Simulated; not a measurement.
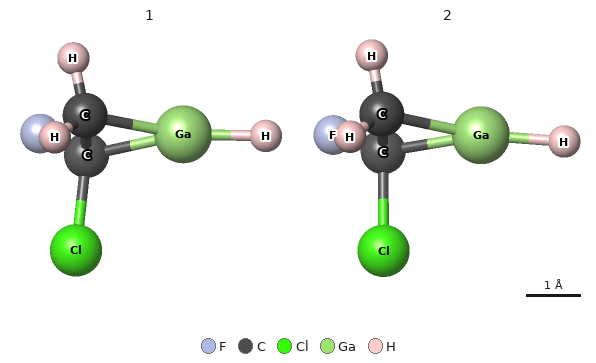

Two geometries of C2H3ClFGa, drawn at one scale. One is the start of a relaxation, the other its converged end. The picture is a ball-and-stick view, seen from a free direction.

All numbers below come from RKS PBE0-D4/def2-TZVP. (force threshold 0.005 eV/Å; at most 150 steps)

Which of the two is the end point?

Answer. Structure 1 is the relaxed one. The start comes from PBE-D4/def2-SVP. The energy falls by 0.049 eV in 11 accepted moves (12 points after the start). The largest force component goes from 0.44 to 0.0012 eV/Å. The line search rejected the trial step at point 10 of the run, counted from 0. The Cl atom moves most after the best rigid fit: 0.18 Å. Largest moves by element: Cl 0.18 Å, H 0.10 Å, F 0.09 Å, C 0.08 Å, Ga 0.02 Å. Among the contacts that change: C–Cl 1.869 → 1.797 Å, C–Ga 2.001 → 1.967 Å, C–H 1.111 → 1.094 Å, Ga–H 1.551 → 1.536 Å. Bond angles that change, for instance: Cl–C–Ga 95.2° → 104.0°, F–C–Ga 146.9° → 140.1°, F–C–C 120.0° → 117.6°. The run took 28 s on 4 threads of Intel Xeon Platinum 8488C (shared host).
